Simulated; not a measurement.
A series of calculations on HfSiH$_{4}$OCl$_{4}$

Part 1: Relaxation

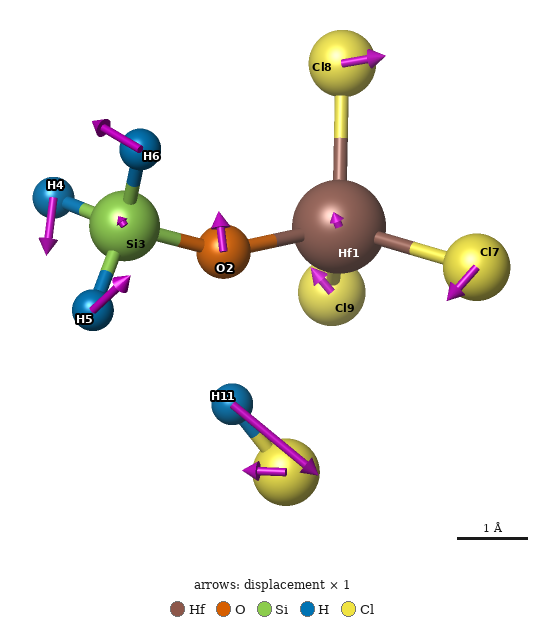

This is a relaxation of HfSiH₄OCl₄. The starting structure is drawn; purple arrows show the displacements, at their true length. The two geometries are superimposed by the best rigid fit.

Style: ball-and-stick. Shown at a tilt.

The run was meant to prepare an end point of a later path (reaction) calculation, from a guessed geometry; whether the relaxed structure still is that end point isn't judged here.

Theory: RHF/def2-SVP.

Input
```yaml
crystal:
  periodic: [false, false, false]
  atoms:
    - { symbol: Hf, position_ang: [-0.156583, -0.011604, -0.107183] }
    - { symbol: O, position_ang: [-0.533697, -0.403571, 1.832561] }
    - { symbol: Si, position_ang: [-1.316836, -0.263464, 3.291654] }
    - { symbol: H, position_ang: [-2.702642, -0.769067, 3.165816] }
    - { symbol: H, position_ang: [-0.578709, -1.075866, 4.284242] }
    - { symbol: H, position_ang: [-1.335427, 1.153942, 3.718786] }
    - { symbol: Cl, position_ang: [2.049524, 0.779876, -0.451585] }
    - { symbol: Cl, position_ang: [-1.603127, 1.772211, -0.653836] }
    - { symbol: Cl, position_ang: [-0.723563, -1.817525, -1.530853] }
    - { symbol: Cl, position_ang: [1.795134, -2.723079, 1.527697] }
    - { symbol: H, position_ang: [0.935527, -2.008953, 2.2364] }
basis:
  gaussian: { orbitals: def2-SVP }
hamiltonian:
  xc: hf
relax:
  f_tol: 0.03
  max_steps: 50
```

Command:
```bash
dft run input.yaml --threads 4 --pin off --max-ram 5120MiB --backend cpu --events-out ev --progress --plain --runs-dir out
```

Describe the change and its energy.

After 33 accepted moves (38 points after the start) the energy has fallen by 0.261 eV. The largest force component goes from 1.6 to 0.012 eV/Å. The line search rejected the trial steps at points 10, 13, 19, 22, 28 of the run, counted from 0. The forces were under the threshold at step 26 (counted from 0), but the run went on from there. The atom that moves furthest after the best rigid fit is H11 (1.61 Å). By element the largest moves are H 1.61 Å, Cl 0.67 Å, O 0.59 Å, Hf 0.23 Å, Si 0.17 Å. Among the contacts that change: Hf1–O2 2.015 → 1.910 Å, Cl10–H11 1.323 → 1.274 Å, Hf1–Cl7 2.369 → 2.387 Å, Hf1–Cl8 2.361 → 2.370 Å. Bond angles that change, for instance: Hf1–O2–Si3 156.5° → 177.0°, O2–Hf1–Cl7 112.3° → 109.9°, O2–Hf1–Cl8 104.8° → 107.0°.

Limits of the set-up: the start holds two separate molecules, 2.2 Å apart at their closest, whose relative position is a soft coordinate and is computed without a dispersion correction; Hartree-Fock leaves out electron correlation.

Part 2: Relaxation

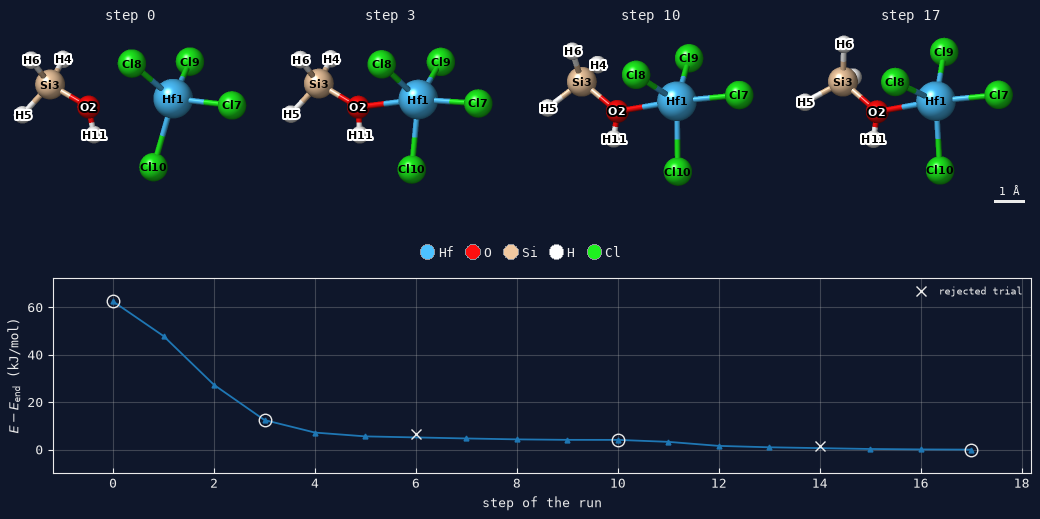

Frames of a relaxation of HfSiH$_{4}$OCl$_{4}$, marked on the history of the run. Style: ball-and-stick. Shown at a tilt.

The run was meant to prepare an end point of a later path (reaction) calculation, from a guessed geometry; whether the relaxed structure still is that end point isn't judged here.

Method: RHF/def2-SVP. Settings: no spin polarisation; force threshold 0.03 eV/Å; at most 50 steps.

What happens along the run?

Answer. The largest move after the best rigid fit is that of H6, 1.26 Å. By element the largest moves are H 1.26 Å, Cl 0.93 Å, Hf 0.63 Å, Si 0.45 Å, O 0.36 Å. Near-neighbour distances that change, for instance: Hf1–O2 3.255 → 2.338 Å, Hf1–H11 3.398 → 2.800 Å, Hf1–Cl10 2.479 → 2.410 Å, O2–Si3 1.672 → 1.721 Å. New bonds form, among them: Hf1–O2 (3.26 → 2.34 Å). Bond angles that change, for instance: Cl9–Hf1–Cl10 113.5° → 122.3°, Cl7–Hf1–Cl10 104.2° → 97.0°, Cl7–Hf1–Cl9 105.1° → 97.9°. Among other motions, groups turn about O2–Si3 by about 20°. Over 15 accepted moves (17 points after the start) the energy falls by 62.5 kJ/mol. Largest force component: 1.2 eV/Å at the start, 0.022 eV/Å at the end. The line search rejected the trial steps at points 6, 14 of the run, counted from 0. Cost: 42 s on 4 threads of AMD EPYC 7R13 Processor (Zen 3) (shared host), peak memory 0.53 GiB. From step 0 to 3: Hf1 moves most (0.57 Å), energy −50.0 kJ/mol. From step 3 to 10: H6 moves most (0.50 Å), energy −8.36 kJ/mol. From step 10 to 17: H6 moves most (0.56 Å), energy −4.11 kJ/mol.

```tsv
step	E − E(0), kJ/mol	largest force component, eV/Å	note
0	0.00	1.1799	
1	-14.60	1.0241	
2	-35.18	0.9355	
3	-50.01	0.8726	
4	-55.28	0.4370	
5	-56.89	0.2190	
6	-55.92	0.2671	rejected
7	-57.76	0.0928	
8	-58.15	0.0465	
9	-58.35	0.1007	
10	-58.37	0.3197	
11	-59.19	0.1667	
12	-60.90	0.0983	
13	-61.48	0.2091	
14	-60.80	0.2419	rejected
15	-62.20	0.0542	
16	-62.39	0.0500	
17	-62.47	0.0216
```

Limits of the set-up: the start holds two separate molecules, 2.6 Å apart at their closest, whose relative position is a soft coordinate and is computed without a dispersion correction; Hartree-Fock leaves out electron correlation.

Part 3: Path

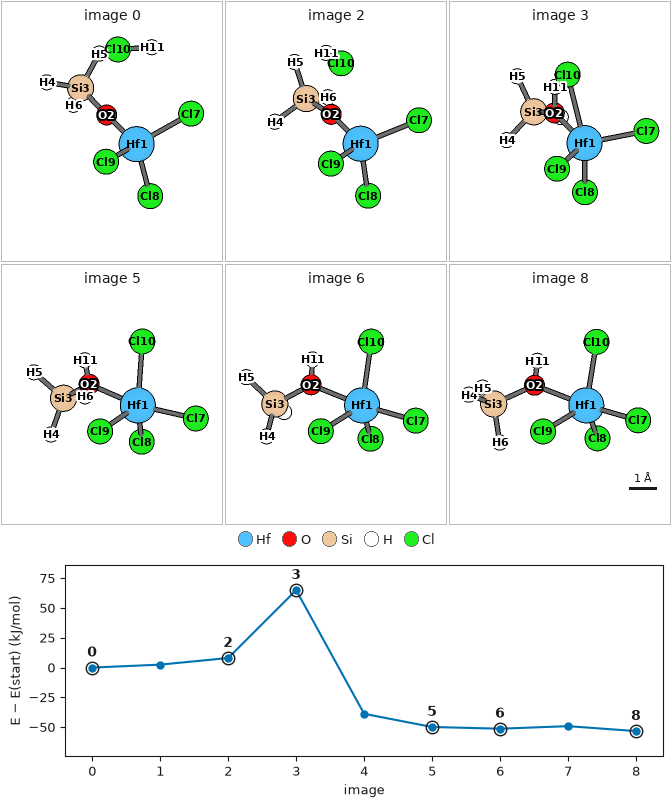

A search for the minimum-energy path of HfSiH4OCl4, made up at the start of HfSiH₃OCl₃ and HCl by the nudged elastic band. Images are numbered from 0 (start) to 8 (end). A ball-and-stick model, seen from a free direction.

Method: RHF/def2-SVP. Run with 7 movable images; climbing image; force threshold 0.05 eV/Å; iteration limit 60; starting path through a guess of the saddle point.

Question: What happens along the path, and what is the barrier?

Answer: The highest point, image 3, lies 65.0 kJ/mol above the start and 118.4 kJ/mol above the end; the end is at −53.3 kJ/mol relative to the start. The path has more than one stage, and so few images may leave a stage unresolved. Breaking: Cl10–H11 (1.27 → 1.46 at the top → 2.62 Å). Forming: Hf1–Cl10 (4.00 → 2.79 at the top → 2.41 Å), O2–H11 (4.08 → 1.32 at the top → 0.95 Å). The band converged in 32 iterations. The largest component of the band force went from 19 to 0.044 eV/Å. The climbing image converged on the top of the path. Its vibrational analysis gives one imaginary mode (1252i cm⁻¹), as a transition state must have.

Limits of the set-up: the start holds two separate molecules, 3.1 Å apart at their closest, whose relative position is a soft coordinate and is computed without a dispersion correction; Hartree-Fock leaves out electron correlation.

Cost: 7.6 min on 4 threads of AMD EPYC 7R13 Processor (Zen 3), on a shared host, peak memory 0.55 GiB.
